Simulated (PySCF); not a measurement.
# Excited-state calculation, with input and output: C5H9BrO

- system: C5H9BrO
- method: TDDFT mPW1PW91/def2-SVPD, vertical, gas phase, core orbitals frozen in the response (PySCF 2.14.0)

Some settings of this run were made unusual or wrong on purpose. The geometry comes from this level: GFN2-xTB.

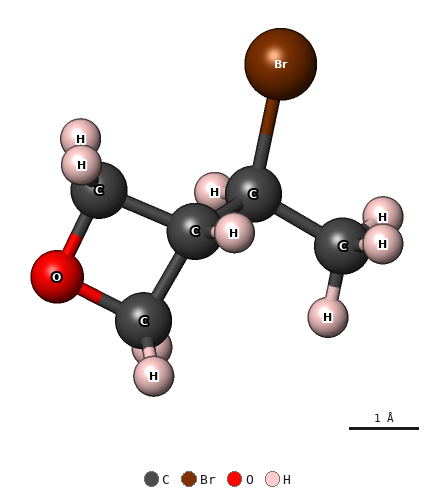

Figure 1. The input geometry (ball-and-stick view, seen at a tilt). Bond lengths as drawn: Br–C 1.98 Å, C–C 1.51 to 1.54 Å, C–H 1.09 Å and C–O 1.43 Å.

Input:
```
{"job": {"kind": "uv", "xc": "mPW1PW91", "basis": "def2-SVPD", "nstates": 25, "ntriplets": 2, "tda": false, "scf": {"aux": "def2-universal-jfit", "max_cycle": 97}}, "charge": 0, "multiplicity": 1}
C      2.007976    -0.456447     0.174225
C      0.841219     0.447412    -0.170849
Br     1.350587     2.327656     0.167625
C     -0.397588     0.143976     0.643397
C     -1.675086     0.898545     0.252831
O     -2.332707    -0.319957    -0.101950
C     -1.186826    -1.104842     0.220495
H      2.264825    -0.365856     1.228061
H      1.740803    -1.492331    -0.029044
H      2.883215    -0.198641    -0.418136
H      0.618237     0.409980    -1.239810
H     -0.166275     0.186422     1.709033
H     -2.186295     1.418439     1.066491
H     -1.577695     1.571170    -0.604701
H     -0.796894    -1.630848    -0.656841
H     -1.395096    -1.825733     1.015246
```

The first line tells a small driver script what to run in PySCF; the rest is the geometry in Å.

Run on 1 CPU thread, shared host.

Launch command:
```bash
OMP_NUM_THREADS=1 python <driver script> task.json out
```

The program's output:
```
final grid: 128672 points
cycle   1  E = -2839.4679940785  dE = -2.824e-01  |g| = 7.130e-01  |ddm| = 6.769e+00
cycle   2  E = -2839.3861448237  dE =  8.185e-02  |g| = 9.379e-01  |ddm| = 2.311e+00
cycle   3  E = -2839.5404039155  dE = -1.543e-01  |g| = 1.756e-01  |ddm| = 1.546e+00
cycle   4  E = -2839.5453445016  dE = -4.941e-03  |g| = 2.560e-02  |ddm| = 2.483e-01
cycle   5  E = -2839.5454487304  dE = -1.042e-04  |g| = 1.141e-02  |ddm| = 7.383e-02
cycle   6  E = -2839.5454821314  dE = -3.340e-05  |g| = 2.858e-03  |ddm| = 2.491e-02
cycle   7  E = -2839.5454842470  dE = -2.116e-06  |g| = 6.125e-04  |ddm| = 6.120e-03
cycle   8  E = -2839.5454843344  dE = -8.741e-08  |g| = 1.326e-04  |ddm| = 1.751e-03
cycle   9  E = -2839.5454843379  dE = -3.522e-09  |g| = 4.732e-05  |ddm| = 3.080e-04
cycle  10  E = -2839.5454843385  dE = -5.639e-10  |g| = 7.718e-06  |ddm| = 9.647e-05
converged SCF energy = -2839.5454843385

Static polarisability (au): isotropic 83.357, principal 68.446 83.778 97.848

Singlet excitations
state   eV       nm        f      main configurations
  1   6.0667    204.4   0.00305   H-2->L 0.54, H->L 0.28, H-1->L 0.17
  2   6.1153    202.7   0.00181   H-1->L 0.76, H-2->L 0.21
  3   6.2299    199.0   0.00314   H->L 0.71, H-2->L 0.23
  4   6.9152    179.3   0.00379   H->L+2 0.72, H->L+1 0.13, H->L+3 0.10
  5   7.1139    174.3   0.00790   H->L+1 0.80, H->L+2 0.10
  6   7.4391    166.7   0.00263   H->L+3 0.83, H->L+2 0.09
  7   7.5366    164.5   0.01714   H-3->L 0.65, H-2->L+1 0.19
  8   7.5541    164.1   0.04541   H-2->L+1 0.38, H-3->L 0.26, H->L+4 0.23
  9   7.5608    164.0   0.06834   H-1->L+1 0.80, H-2->L+1 0.09
 10   7.6254    162.6   0.01458   H->L+4 0.64, H-2->L+1 0.20
 11   7.9011    156.9   0.05293   H-1->L+2 0.53, H-1->L+3 0.28, H-4->L 0.15
 12   7.9245    156.5   0.04344   H-2->L+2 0.52, H-2->L+3 0.29, H-4->L 0.09
 13   8.0030    154.9   0.09869   H-4->L 0.48, H-1->L+2 0.22, H-2->L+2 0.09
 14   8.0835    153.4   0.00164   H-1->L+3 0.57, H-1->L+2 0.15
 15   8.1143    152.8   0.00255   H-2->L+3 0.55, H-2->L+2 0.27
 16   8.1685    151.8   0.01452   H-1->L+4 0.70, H-2->L+4 0.09
 17   8.2029    151.1   0.02196   H->L+5 0.63
 18   8.2304    150.6   0.04905   H-2->L+4 0.61, H-2->L+1 0.08
 19   8.4849    146.1   0.00115   H->L+7 0.54, H->L+6 0.28, H->L+8 0.09
 20   8.5507    145.0   0.00613   H->L+6 0.42, H->L+7 0.25, H-1->L+5 0.10
 21   8.5670    144.7   0.03494   H-3->L+2 0.38, H-3->L+1 0.28, H-1->L+5 0.11
 22   8.5854    144.4   0.00759   H-3->L+1 0.42, H-1->L+5 0.36
 23   8.6341    143.6   0.00268   H-2->L+5 0.57, H-3->L+2 0.16, H-3->L+1 0.11
 24   8.6902    142.7   0.00948   H-5->L 0.60, H-6->L 0.23
 25   8.7243    142.1   0.00620   H-1->L+5 0.23, H-2->L+5 0.20, H-3->L+2 0.14

Triplet excitations (Tamm-Dancoff, eV): 5.4475 5.4730
```

Outcome:

- outcome: converged
- total energy: −2839.545484 hartree
- HOMO: −7.51 eV
- LUMO: −0.37 eV
- dipole moment: 2.13 D
- mean polarisability: 83.36 a.u.
- lowest singlet excitation: 6.07 eV
- wall time: 71 s
- peak memory: 0.89 GiB

What went wrong:

Some settings of this run were drawn to be unusual or wrong. It converged; results that depend on the unusual settings are not reference values. Spin–orbit coupling is left out, which matters for the heavy atoms.

Hardware: one thread of Intel Xeon Platinum 8259CL. The machine was shared with other jobs.
